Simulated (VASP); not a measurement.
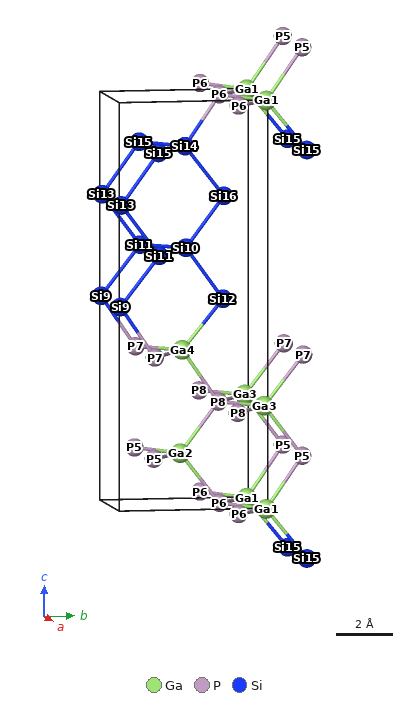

*The input geometry (ball-and-stick view of the cell of the calculation, seen slightly off an axis; bonded neighbours outside the cell are drawn too; atoms are numbered from 1 in the order of the input). An atom can appear more than once, as a periodic image.*

## GaSi2P: potential calculation (part 1 of 2)

GaSi2P (interface cell, 16 atoms in the cell), computed with Kohn-Sham DFT of a periodic cell, LDA, VASP PAW LDA potentials, recommended, no spin polarisation (VASP 6.6.1).

### INCAR
```
  PREC = Accurate
  ENCUT = 220
  EDIFF = 1E-6
  ISMEAR = 0
  SIGMA = 0.05
  LREAL = False
  LASPH = True
  NELM = 80
  ALGO = Fast
  ISIF = 2
  LWAVE = False
  LCHARG = True
  LVHAR = True
  KPAR = 2
```

### KPOINTS
```
regular mesh
0
Gamma
  3 2 1
```

### POSCAR
```
GaSi2P                                  
1.0
    3.8520799298      0.0000000000      0.0000000000
    0.0000000000      5.4476636800      0.0000000000
    0.0000000000      0.0000000000     14.8324072983
  Ga              P               Si            
     4     4     8
Direct
     0.0000000000000000    0.9903144683586903    0.9982561692143083
     0.5000000000000000    0.4769394443357360    0.1247060080226634
     0.0000000000000000    0.9769165371896298    0.2511334155769213
     0.5000000000000000    0.4902720737976901    0.3775695933656375
     0.0000000000000000    0.2332563341601473    0.1267336439546642
     0.5000000000000000    0.7400996173880691    0.0013936841337669
     0.0000000000000000    0.2401207740762751    0.3744170124824528
     0.5000000000000000    0.7332669887671213    0.2491123608010662
     0.0000000000000000    0.0088205358566469    0.4996611855366754
     0.5000000000000000    0.5151131035326811    0.6274147861959815
     0.0000000000000000    0.2705971997864065    0.6230773294964345
     0.5000000000000000    0.7648803409837969    0.5007619430382583
     0.0000000000000000    0.0151246929260674    0.7483422143177615
     0.5000000000000000    0.5088422279078048    0.8761161774401139
     0.0000000000000000    0.2648517870563789    0.8750204966938808
     0.5000000000000000    0.7705838738768588    0.7526829461294126
```

Run as:
```bash
cat potpaw_LDA.64/Ga_d/POTCAR potpaw_LDA.64/P/POTCAR potpaw_LDA.64/Si/POTCAR > POTCAR
mpirun -np 8 vasp_std > vasp.out
```

### OSZICAR
```
N       E                     dE             d eps       ncg     rms          rms(c)
DAV:   1     0.527481297715E+03    0.52748E+03   -0.27868E+04   528   0.107E+03
DAV:   2    -0.144300400273E+02   -0.54191E+03   -0.52072E+03   584   0.291E+02
DAV:   3    -0.856504695182E+02   -0.71220E+02   -0.68700E+02   608   0.985E+01
DAV:   4    -0.897815870404E+02   -0.41311E+01   -0.40863E+01   704   0.239E+01
DAV:   5    -0.899022243932E+02   -0.12064E+00   -0.11997E+00   672   0.368E+00    0.171E+01
RMM:   6    -0.877765271227E+02    0.21257E+01   -0.30193E+00   720   0.687E+00    0.102E+01
RMM:   7    -0.872479497021E+02    0.52858E+00   -0.36240E+00   707   0.510E+00    0.155E+00
RMM:   8    -0.871942653481E+02    0.53684E-01   -0.35514E-01   712   0.270E+00    0.640E-01
RMM:   9    -0.871913517234E+02    0.29136E-02   -0.84951E-02   740   0.961E-01    0.289E-01
RMM:  10    -0.871922427953E+02   -0.89107E-03   -0.14909E-02   775   0.480E-01    0.171E-01
RMM:  11    -0.871924166594E+02   -0.17386E-03   -0.31771E-03   823   0.191E-01    0.726E-02
RMM:  12    -0.871924140583E+02    0.26011E-05   -0.10600E-03   781   0.965E-02    0.535E-02
RMM:  13    -0.871924468532E+02   -0.32795E-04   -0.31946E-04   837   0.467E-02    0.383E-02
RMM:  14    -0.871924530656E+02   -0.62125E-05   -0.12020E-04   693   0.222E-02    0.833E-03
RMM:  15    -0.871924582570E+02   -0.51914E-05   -0.53772E-05   602   0.128E-02    0.118E-02
RMM:  16    -0.871924604054E+02   -0.21483E-05   -0.25844E-05   504   0.866E-03    0.412E-03
RMM:  17    -0.871924614911E+02   -0.10858E-05   -0.11695E-05   473   0.547E-03    0.294E-03
RMM:  18    -0.871924621238E+02   -0.63271E-06   -0.64534E-06   444   0.363E-03
   1 F= -.87192462E+02 E0= -.87192462E+02  d E =-.821686E-08
```

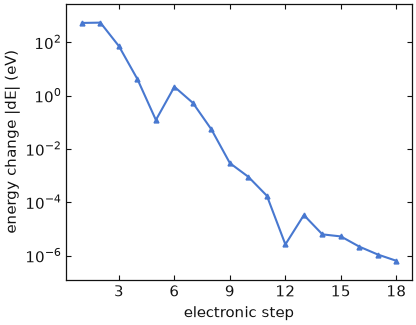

*Convergence of the self-consistent field: energy change |dE| against the electronic step.*

It takes 18 electronic steps. The density is held fixed in the first few steps, and dE rises again when its update begins.

### Parts of OUTCAR
```
PREC = Accurate
   ENCUT = 220
   EDIFF = 1E-6
   ISMEAR = 0
   LREAL = False
   LASPH = True
   NELM = 80
   ISIF = 2

 ion  position               nearest neighbor table
   1  0.000  0.990  0.998-   5 2.32   6 2.36   6 2.36  15 2.36
   2  0.500  0.477  0.125-   8 2.31   6 2.32   5 2.34   5 2.34
   3  0.000  0.977  0.251-   5 2.31   7 2.32   8 2.34   8 2.34
   4  0.500  0.490  0.378-   8 2.32   7 2.36   7 2.36  12 2.36
   5  0.000  0.233  0.127-   3 2.31   1 2.32   2 2.34   2 2.34
   6  0.500  0.740  0.001-  14 2.24   2 2.32   1 2.36   1 2.36
   7  0.000  0.240  0.374-   9 2.24   3 2.32   4 2.36   4 2.36
   8  0.500  0.733  0.249-   2 2.31   4 2.32   3 2.34   3 2.34
   9  0.000  0.009  0.500-   7 2.24  11 2.32  12 2.34  12 2.34
  10  0.500  0.515  0.627-  12 2.32  16 2.32  11 2.34  11 2.34
  11  0.000  0.271  0.623-   9 2.32  13 2.32  10 2.34  10 2.34
  12  0.500  0.765  0.501-  10 2.32   9 2.34   9 2.34   4 2.36
  13  0.000  0.015  0.748-  15 2.32  11 2.32  16 2.34  16 2.34
  14  0.500  0.509  0.876-   6 2.24  16 2.32  15 2.34  15 2.34
  15  0.000  0.265  0.875-  13 2.32  14 2.34  14 2.34   1 2.36
  16  0.500  0.771  0.753-  14 2.32  10 2.32  13 2.34  13 2.34

  LATTYP: Found a simple orthorhombic cell.
 ALAT       =     3.8520799298
 B/A-ratio  =     1.4142135624
 C/A-ratio  =     3.8504931280

  Lattice vectors:

 A1 = (   3.8520799298,   0.0000000000,   0.0000000000)
 A2 = (   0.0000000000,   5.4476636800,   0.0000000000)
 A3 = (   0.0000000000,   0.0000000000,  14.8324072983)

Analysis of symmetry for initial positions (statically):
=====================================================================
 Subroutine PRICEL returns:
 Original cell was already a primitive cell.

 Routine SETGRP: Setting up the symmetry group for a
 simple orthorhombic supercell.

 Subroutine GETGRP returns: Found  2 space group operations
 (whereof  2 operations were pure point group operations)
 out of a pool of  8 trial point group operations.

The static configuration has the point symmetry C_1h.

Analysis of symmetry for dynamics (positions and initial velocities):
=====================================================================
 Subroutine PRICEL returns:
 Original cell was already a primitive cell.

 Routine SETGRP: Setting up the symmetry group for a
 simple orthorhombic supercell.

 Subroutine GETGRP returns: Found  2 space group operations
 (whereof  2 operations were pure point group operations)
 out of a pool of  8 trial point group operations.

The dynamic configuration has the point symmetry C_1h.

 Subroutine INISYM returns: Found  2 space group operations
 (whereof  2 operations are pure point group operations),
 and found     1 'primitive' translations

----------------------------------------------------------------------------------------

                                     Primitive cell

  volume of cell :     311.2556

  direct lattice vectors                    reciprocal lattice vectors
     3.852079930  0.000000000  0.000000000     0.259600013  0.000000000  0.000000000
     0.000000000  5.447663680  0.000000000     0.000000000  0.183564930  0.000000000
     0.000000000  0.000000000 14.832407298     0.000000000  0.000000000  0.067419939

  length of vectors
     3.852079930  5.447663680 14.832407298     0.259600013  0.183564930  0.067419939

  position of ions in fractional coordinates (direct lattice)
     0.000000000  0.990314468  0.998256169
     0.500000000  0.476939444  0.124706008
     0.000000000  0.976916537  0.251133416
     0.500000000  0.490272074  0.377569593
     0.000000000  0.233256334  0.126733644
     0.500000000  0.740099617  0.001393684
     0.000000000  0.240120774  0.374417012
     0.500000000  0.733266989  0.249112361
     0.000000000  0.008820536  0.499661186
     0.500000000  0.515113104  0.627414786
     0.000000000  0.270597200  0.623077329
     0.500000000  0.764880341  0.500761943
     0.000000000  0.015124693  0.748342214
     0.500000000  0.508842228  0.876116177
     0.000000000  0.264851787  0.875020497
     0.500000000  0.770583874  0.752682946

  ion indices of the primitive-cell ions
   primitive index   ion index
                 1           1
                 2           2
                 3           3
                 4           4
                 5           5
                 6           6
                 7           7
                 8           8
                 9           9
                10          10
                11          11
                12          12
                13          13
                14          14
                15          15
                16          16

----------------------------------------------------------------------------------------

 KPOINTS: regular mesh

Automatic generation of k-mesh.
 Grid dimensions read from file:
 generate k-points for:    3    2    1

 Generating k-lattice:

  Cartesian coordinates                     Fractional coordinates (reciprocal lattice)
     0.086533338  0.000000000  0.000000000     0.333333333  0.000000000  0.000000000
     0.000000000  0.091782465  0.000000000     0.000000000  0.500000000  0.000000000
     0.000000000  0.000000000  0.067419939     0.000000000  0.000000000  1.000000000

  Length of vectors
     0.086533338  0.091782465  0.067419939

  Shift w.r.t. Gamma in fractional coordinates (k-lattice)
     0.000000000  0.000000000  0.000000000

 Subroutine IBZKPT returns following result:
 ===========================================

 Found      4 irreducible k-points:

 Following reciprocal coordinates:
            Coordinates               Weight
  0.000000  0.000000  0.000000      1.000000
  0.333333  0.000000  0.000000      2.000000
  0.000000  0.500000  0.000000      1.000000
  0.333333  0.500000  0.000000      2.000000
   k-points           NKPTS =      4   k-points in BZ     NKDIM =      4   number of bands    NBANDS=     64
   number of dos      NEDOS =    301   number of ions     NIONS =     16
   total plane-waves  NPLWV =  40320
   dimension x,y,z NGX =    20 NGY =   28 NGZ =   72
   dimension x,y,z NGXF=    40 NGYF=   56 NGZF=  144
   ions per type =               4   4   8
   NGX,Y,Z   is equivalent  to a cutoff of   8.63,  8.54,  8.07 a.u.
   NGXF,Y,Z  is equivalent  to a cutoff of  17.26, 17.09, 16.14 a.u.
 SYSTEM =  unknown system
   PREC   = accura    normal or accurate (medium, high low for compatibility)
   ISTART =      0    job   : 0-new  1-cont  2-samecut
   ICHARG =      2    charge: 1-file 2-atom 10-const
   ISPIN  =      1    spin polarized calculation?
   LNONCOLLINEAR =      F non collinear calculations
   LSORBIT =      F    spin-orbit coupling
   LASPH  =      T    aspherical Exc in radial PAW
   ENCUT  =  220.0 eV  16.17 Ry    4.02 a.u.   4.66  6.59 17.94*2*pi/ulx,y,z
   NELM   =     80;   NELMIN=  2; NELMDL= -5     # of ELM steps
   EDIFF  = 0.1E-05   stopping-criterion for ELM
   LREAL  =      F    real-space projection
   EDIFFG = 0.1E-04   stopping-criterion for IOM
   NSW    =      0    number of steps for IOM
   IBRION =     -1    ionic relax: 0-MD 1-quasi-New 2-CG
   NFREE  =      0    steps in history (QN), initial steepest desc. (CG)
   ISIF   =      2    stress and relaxation
   ISYM   =      2    0-nonsym 1-usesym 2-fastsym
   POTIM  = 0.5000    time-step for ionic-motion
   TEBEG  =    0.0;   TEEND  =   0.0 temperature during run
   PSTRESS=    0.0 pullay stress
   NELECT =     104.0000    total number of electrons
   NUPDOWN=      -1.0000    fix difference up-down
   EMIN   =  10.00;   EMAX   =-10.00  energy-range for DOS
   EFERMI =   0.00;   METHOD = LEGACY
   ISMEAR =     0;   SIGMA  =   0.05  broadening in eV -4-tet -1-fermi 0-gaus
   EFERMI_NEDOS =   21; number of points for ismear=-14 and -15
   IALGO  =     68    algorithm
   IMIX   =      4    mixing-type and parameters
     AMIX     =   0.40;   BMIX     =  1.00
     AMIX_MAG =   1.60;   BMIX_MAG =  1.00
  volume/ion in A,a.u.               =      19.45       131.28
  Fermi-wavevector in a.u.,A,eV,Ry     =   1.136005  2.146738 17.558415  1.290507
  Thomas-Fermi vector in A             =   2.272710
   LORBIT       =      0    0 simple, 1 ext, 2 COOP (PROOUT), +10 PAW based schemes
   GGA     = CA    functional components
   LHFCALC =     F    Hartree Fock is set to
   AEXX    =    0.0000 exact exchange contribution
   IVDW    =     0    specifies the selected vdW correction
   LEPSILON=     F    determine dielectric tensor
   LRPA    =     F    only Hartree local field effects (RPA)
 non-spin polarized calculation
 RMM-DIIS sequential band-by-band and
 Gauss-broadening in eV      SIGMA  =   0.05
  energy-cutoff  :      220.00
  volume of cell :      311.26
 maximum number of plane-waves:      2322
 NGX is ok and might be reduce to    18
   NGX =  9   NGY = 13   NGZ = 35

 number of electron     103.9999855 magnetization

 Free energy of the ion-electron system (eV)
  ---------------------------------------------------
  ext. energy  EPLUGINS =         0.00000000
  ---------------------------------------------------
  free energy    TOTEN  =       -87.19246212 eV

  energy without entropy =      -87.19246212  energy(sigma->0) =      -87.19246212

 E-fermi :   6.0264     XC(G=0): -10.0214     alpha+bet :-11.8682

 val. band max:        5.8396469202   @ k =   0.0000   0.0000   0.0000
 cond. band min:       6.2131488331   @ k =   0.0000   0.0000   0.0000
 fundamental gap:      0.3735019129
 Fermi energy:         6.0263986752
```

Timing: the VASP run behind this (16 atoms in its input) took 5.5 s on 8 MPI ranks of Intel Xeon Platinum 8559C (Emerald Rapids). The host was shared, so the time is rough.
